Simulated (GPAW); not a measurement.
# BSiH4Cl: property calculation

- system: BSiH4Cl, SMILES [SiH3]BCl
- method: PBE/real-space grid, scalar-relativistic datasets (GPAW 26.7.0)

The geometry comes from this level: GFN2-xTB.

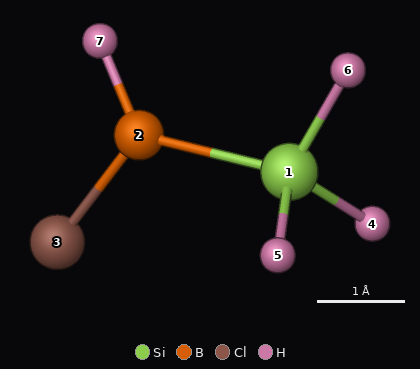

*The structure as given in the input (ball-and-stick view, seen at a tilt; atoms are numbered from 1 in the order of the input).*

Bond lengths as drawn: B–Cl 1.70 Å, B–H 1.18 Å, B–Si 1.98 Å and H–Si 1.47 Å.

**The input (sp.py)**
```python
import numpy as np
from ase import Atoms
from ase.units import Debye
from gpaw import GPAW

molecule = Atoms('SiBClHHHH',
    positions=[[ -0.613170,   0.476560,  -0.272370],
               [  0.860710,  -0.571180,   0.529800],
               [  1.555910,  -1.860250,  -0.325120],
               [ -1.798580,  -0.345720,  -0.552330],
               [ -0.238210,   1.089150,  -1.554060],
               [ -1.081290,   1.578010,   0.576980],
               [  1.314620,  -0.366560,   1.597100]])
molecule.center(vacuum=4.5)

dft = GPAW(mode='fd', h=0.18, xc='PBE', maxiter=150, txt='-')
molecule.calc = dft

energy = molecule.get_potential_energy()
print(f'Energy                  {energy:.5f} eV')
forces = molecule.get_forces()
print('Forces (eV/Ang)')
for symbol, f in zip(molecule.symbols, forces):
    print(f'{symbol:2} {f[0]:9.4f} {f[1]:9.4f} {f[2]:9.4f}')
dipole = molecule.get_dipole_moment() / Debye
print(f'Dipole                  {np.linalg.norm(dipole):.3f} D')
homo, lumo = dft.get_homo_lumo()
print(f'HOMO: {homo:.3f} eV')
print(f'LUMO                    {lumo:.3f} eV')
print(f'Gap = {lumo - homo:.3f} eV')
```

Command:
```bash
python3 -u sp.py | tee sp.out
```

**Log**
```
__  _  _
 | _ |_)|_||  |
 |__||  | ||/\| - 26.7.0

units:  Angstrom and eV
cores:  1
OpenMP: False

Versions:
  Python: 3.12.14
  ASE:    3.29.0
  Numpy:  2.5.5
  Scipy:  1.18.1
  Libxc:  7.0.0

        _gpaw.cpython-312-aarch64-linux-gnu.so

Input parameters:
  mode=FD(),
  h=0.18,
  maxiter=150,
  xc=XC(name='PBE')

Diagonalizing LCAO Hamiltonian
Converting LCAO to fd mode
         .-----------------------------.
        /|                             |
       / |                             |
      /  |                             |
     /   |                             |
    /    |                             |
   /     |                             |
  /      |                             |
 *       |                             |
 |       |                             |
 |       |         H   H               |
 |       |         Si B                |
 |       |      H                      |
 |       |           H Cl              |
 |       |                             |
 |       .-----------------------------.
 |      /                             /
 |     /                             /
 |    /                             /
 |   /                             /
 |  /                             /
 | /                             /
 |/                             /
 *-----------------------------*

Atoms  # Å, Bohr magnetons
|   | symbol |        x |        y |        z |    initial magnetic moments |
|---|--------|----------|----------|----------|-----------------------------|
| 0 |     Si | 5.685410 | 6.836810 | 5.781690 | ( 0.0000,  0.0000,  0.0000) |
| 1 |      B | 7.159290 | 5.789070 | 6.583860 | ( 0.0000,  0.0000,  0.0000) |
| 2 |     Cl | 7.854490 | 4.500000 | 5.728940 | ( 0.0000,  0.0000,  0.0000) |
| 3 |      H | 4.500000 | 6.014530 | 5.501730 | ( 0.0000,  0.0000,  0.0000) |
| 4 |      H | 6.060370 | 7.449400 | 4.500000 | ( 0.0000,  0.0000,  0.0000) |
| 5 |      H | 5.217290 | 7.938260 | 6.631040 | ( 0.0000,  0.0000,  0.0000) |
| 6 |      H | 7.613200 | 5.993690 | 7.651160 | ( 0.0000,  0.0000,  0.0000) |

Unit cell  # Å
| periodic |         x |         y |         z |   lengths |    angles |
|----------|-----------|-----------|-----------|-----------|-----------|
|       no | 12.354490 |  0.000000 |  0.000000 | 12.354490 | 90.000000 |
|       no |  0.000000 | 12.438260 |  0.000000 | 12.438260 | 90.000000 |
|       no |  0.000000 |  0.000000 | 12.151160 | 12.151160 | 90.000000 |

Number of symmetries: 1
Symmetry operations  # r_c * U_cc + t_c -> r_c
|   | kind |            matrix            |
|---|------|------------------------------|
| 0 |  E   |  1, 0, 0,  0, 1, 0,  0, 0, 1 |

BZ-sampling:
  Number of BZ points: 1
  Number of IBZ points: 1

  Monkhorst-Pack size: [1, 1, 1]
  Monkhorst-Pack shift: [0, 0, 0]

K-points  # in reciprocal-cell coordinates
|   |                                coordinates |     weight |
|---|--------------------------------------------|------------|
| 0 | (  0.00000000,   0.00000000,   0.00000000) | 1.00000000 |

Uniform wave function grid shape: (np.int64(67), np.int64(67), np.int64(67))
Spin-components: 1 (collinear spins)
Bands:           15
Projectors:      27
Spin-degeneracy: 2
Datatype:        float64

  Storage: CPU
  Wave functions: 36_091_560 bytes (36_091_560 per core)

Parallelization:
  kpt:    1
  domain: 1
  band:   1

Density:
  Valence electrons: 18.0
  Components: 1
  Grid points: [68 68 68]
  Charge: 0.0  # |e|

Potential:
  Grid points: [68 68 68]

species:
  Si:
    name:    Silicon
    Z:       14.0
    valence: 4
    core:    10
    charge:  0.0  # [|e|]
    file:    Si.PBE.gz
    compensation charges:
      type: gauss
      rc: 0.33  # [Å]
      lmax: 2
    cutoffs:
      filter: 1.86  # [Å]
      core: 2.06  # [Å]
    projectors
    | kind |    occ | energy [eV] | rcut [Å] |
    |------|--------|-------------|----------|
    |   3s |  2.000 |     -10.812 |    1.058 |
    |   3p |  2.000 |      -4.081 |    1.058 |
    |    s |        |      16.399 |    1.058 |
    |    p |        |      23.130 |    1.058 |
    |    d |        |       0.000 |    1.058 |

    Using partial waves for Si as LCAO basis

  B:
    name:    Boron
    Z:       5.0
    valence: 3
    core:    2
    charge:  0.0  # [|e|]
    file:    B.PBE.gz
    compensation charges:
      type: gauss
      rc: 0.20  # [Å]
      lmax: 2
    cutoffs:
      filter: 1.14  # [Å]
      core: 1.38  # [Å]
    projectors
    | kind |    occ | energy [eV] | rcut [Å] |
    |------|--------|-------------|----------|
    |   2s |  2.000 |      -9.443 |    0.635 |
    |   2p |  1.000 |      -3.606 |    0.635 |
    |    s |        |      17.768 |    0.635 |
    |    p |        |      23.605 |    0.635 |
    |    d |        |       0.000 |    0.635 |

    Using partial waves for B as LCAO basis

  Cl:
    name:    Chlorine
    Z:       17.0
    valence: 7
    core:    10
    charge:  0.0  # [|e|]
    file:    Cl.PBE.gz
    compensation charges:
      type: gauss
      rc: 0.25  # [Å]
      lmax: 2
    cutoffs:
      filter: 1.40  # [Å]
      core: 1.49  # [Å]
    projectors
    | kind |    occ | energy [eV] | rcut [Å] |
    |------|--------|-------------|----------|
    |   3s |  2.000 |     -20.689 |    0.794 |
    |   3p |  5.000 |      -8.594 |    0.794 |
    |    s |        |       6.523 |    0.794 |
    |    p |        |      18.617 |    0.794 |
    |    d |        |       0.000 |    0.794 |

    Using partial waves for Cl as LCAO basis

  H:
    name:    Hydrogen
    Z:       1.0
    valence: 1
    core:    0
    charge:  0.0  # [|e|]
    file:    H.PBE.gz
    compensation charges:
      type: gauss
      rc: 0.15  # [Å]
      lmax: 2
    cutoffs:
      filter: 0.85  # [Å]
      core: 0.53  # [Å]
    projectors
    | kind |    occ | energy [eV] | rcut [Å] |
    |------|--------|-------------|----------|
    |   1s |  1.000 |      -6.494 |    0.476 |
    |    s |        |      20.717 |    0.476 |
    |    p |        |       0.000 |    0.476 |

    Using partial waves for H as LCAO basis

Reference energy: -21160.743862  # eV

eigensolver:
  PPCG
  Converge bands: occupied
  niter=2

density mixing:
  MSR1-Mixer
  Pratt-step length: 0.05
  Maximum mixing coefficient: 0.75
  Old densities: 10
  SVD Regularization: 0.005
  Good broyden scale: 1.0
  Trust region scale: 1.0
  Backstep threshold: 4.0
  History deletion threshold: 6.0
  Fourier metric: weight=20.0, sigma=0.015

occupation numbers:
  # Zero width

FastPoissonSolver using
    Stencil: 6*3+1=19 point O(h^6) finite-difference Laplacian
    FFT axes: []
    FST axes: [np.int64(0), np.int64(1), np.int64(2)]

xc functional:
  name: PBE with 2 nearest neighbor stencil
interpolation: tri-quintic # 5. degree polynomial

Initialization done in: 2.386 s

convergence criteria:
- Maximum [total energy] change in last 3 cyles: 0.0005 eV / valence electron
- Maximum integral of absolute [dens]ity change: 0.0001 electrons / valence electron
- Maximum integral of absolute [eigenst]ate change: 4e-08 eV^2 / valence electron
maximum number of iterations: 150

SCF iterations
|iter     |     time |      energy | eigst |  dens |
|---------|----------|-------------|-------|-------|
|iter:   1| 00:00:03 |  -29.731075 | +1.10 |       |
|iter:   2| 00:00:05 |  -29.528882 | -0.02 | -0.67 |
|iter:   3| 00:00:07 |  -27.748841 | +0.38 | -0.70 |
|iter:   4| 00:00:08 |  -27.664951 | -0.16 | -1.30 |
|iter:   5| 00:00:10 |  -27.672406 | -1.10 | -1.72 |
|iter:   6| 00:00:12 |  -27.675056 | -1.81 | -2.10 |
|iter:   7| 00:00:13 |  -27.675305c| -2.61 | -2.54 |
|iter:   8| 00:00:15 |  -27.675324c| -3.47 | -3.19 |
|iter:   9| 00:00:17 |  -27.675330c| -4.09 | -3.66 |
|iter:  10| 00:00:18 |  -27.675330c| -4.84 | -4.06c|
|iter:  11| 00:00:20 |  -27.675330c| -5.48 | -4.55c|
|iter:  12| 00:00:21 |  -27.675330c| -6.12 | -4.86c|
|iter:  13| 00:00:23 |  -27.675330c| -6.71 | -5.30c|
|iter:  14| 00:00:25 |  -27.675330c| -7.32 | -5.59c|
|iter:  15| 00:00:26 |  -27.675330c| -7.76c| -6.04c|

Converged in 15 steps
SCF loop duration: 23.683 s (1.579 s/step)
Energy contributions relative to reference atoms: (reference = -21160.743862)

Energy contributions:
  Kinetic:          37.793716
  Coulomb:         -38.919516
  Zero:              0.134063
  External:          0.000000
  Xc:              -26.683594
  Entropy:           0.000000
  Spinorbit:         0.000000
  ----------------------------
  Free energy:     -27.675330
  Extrapolated:    -27.675330

dipole moment: (0.048385, -0.017258, 0.053622)  # |e|*Ang

Fermi level: -5.072
Eigenvalues  # (at kpt = [0.000, 0.000, 0.000])
| band index |      eig [eV] | occ [0-2] |
|------------|---------------|-----------|
|          0 |       -21.681 |     2.000 |
|          1 |       -13.905 |     2.000 |
|          2 |       -12.286 |     2.000 |
|          3 |       -10.207 |     2.000 |
|          4 |        -9.264 |     2.000 |
|          5 |        -9.069 |     2.000 |
|          6 |        -8.408 |     2.000 |
|          7 |        -8.281 |     2.000 |
|          8 |        -6.806 |     2.000 |
|          9 |        -3.338 |     0.000 |
|         10 |        -0.343 |     0.000 |
|         11 |        -0.171 |     0.000 |
|         12 |         0.123 |     0.000 |
|         13 |         0.525 |     0.000 |
|         14 |         0.603 |     0.000 |

Gap: 3.468 eV
Transition (v -> c):
  (s=0, k=0, n=8, [0.00, 0.00, 0.00]) -> (s=0, k=0, n=9, [0.00, 0.00, 0.00])
No difference between direct/indirect transitions
vacuum-level: 0.000  # V
Energy                  -27.67533 eV

Forces  # eV/Ang
|        x |        y |        z |
|----------|----------|----------|
| -0.28653 |  0.30114 | -0.02955 |  # Si   0
| -0.21863 |  0.51255 |  0.42154 |  # B    1
|  0.55714 | -1.02057 | -0.72371 |  # Cl   2
| -0.38371 | -0.46944 | -0.08516 |  # H    3
|  0.27518 |  0.15026 | -0.51096 |  # H    4
| -0.10941 |  0.40058 |  0.41567 |  # H    5
|  0.17056 |  0.13840 |  0.50284 |  # H    6

Force computation time: 0.074  # s
Forces (eV/Ang)
Si   -0.2865    0.3011   -0.0295
B    -0.2186    0.5125    0.4215
Cl    0.5571   -1.0206   -0.7237
H    -0.3837   -0.4694   -0.0852
H     0.2752    0.1503   -0.5110
H    -0.1094    0.4006    0.4157
H     0.1706    0.1384    0.5028
Dipole                  0.357 D
HOMO: -6.806 eV
LUMO                    -3.338 eV
Gap = 3.468 eV
```

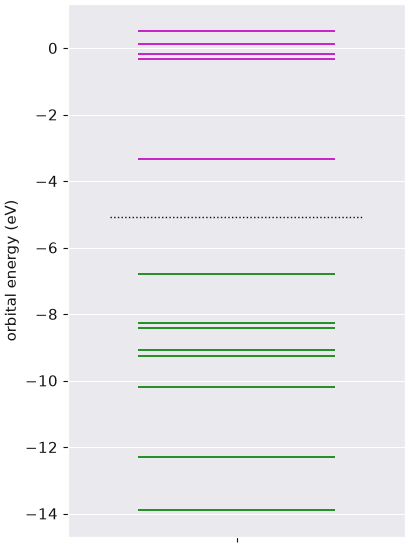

*Orbital energies near the frontier; the dotted line parts filled from empty levels, and levels within 0.02 eV of each other stand side by side.*

Highest filled −6.81 eV, lowest empty −3.34 eV, 3.47 eV apart.

**Results in brief**

```csv
quantity,value
outcome,converged
energy relative to the program's reference atoms,−27.6753 eV
largest force,1.370 eV/Å
HOMO,−6.81 eV
LUMO,−3.34 eV
dipole moment,0.36 D
hardware,"1 thread of Arm Neoverse V2, 24 GiB of memory available, shared host"
wall time,27 s
peak memory,0.77 GiB
```
